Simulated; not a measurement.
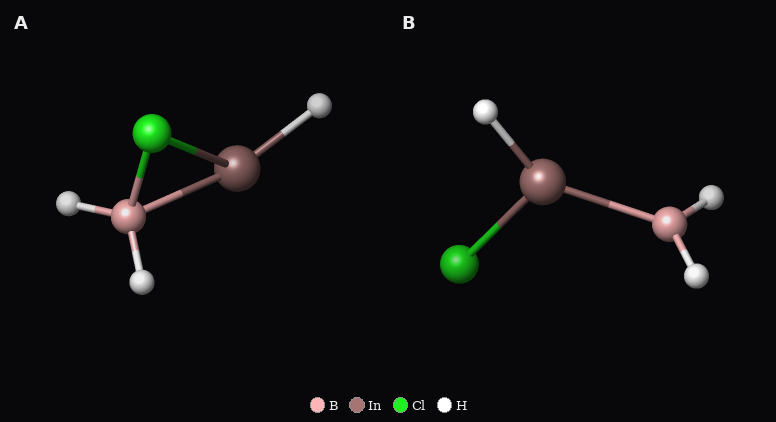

2 stationary structures of one formula. Geometries: PBE0-D4/def2-TZVP. Electronic energies: RHF-CCSD(T) (frozen core)/def2-TZVPP, without zero-point energy. No frequency run is at hand to confirm each as a minimum.

**Which structure is the most stable?**

A is lowest (Cs); B lies 0.342 eV above it (Cs).

Give E(B) − E(A) in eV at these levels too: B3LYP-D4/def2-TZVPP; r2SCAN-D4/def2-TZVPP; RHF-CCSD(T) (frozen core)/def2-TZVPP; PBE0-D4/def2-TZVP; ωB97M-V/def2-TZVPP; PBE0-D4/def2-TZVPP; PBE-D4/def2-TZVPP.

| level | E(B) − E(A) (eV) |
| --- | --- |
| B3LYP-D4/def2-TZVPP | +0.419 |
| r2SCAN-D4/def2-TZVPP | +0.477 |
| RHF-CCSD(T) (frozen core)/def2-TZVPP | +0.342 |
| PBE0-D4/def2-TZVP | +0.487 |
| ωB97M-V/def2-TZVPP | +0.328 |
| PBE0-D4/def2-TZVPP | +0.489 |
| PBE-D4/def2-TZVPP | +0.664 |

Timing: 14 timed runs behind this (inputs of 6 atoms) needed 1.8 to 45 s of wall time each (median 4.6 s), on 2 threads of Arm Neoverse V1. The hosts were shared, and the program was a development build.
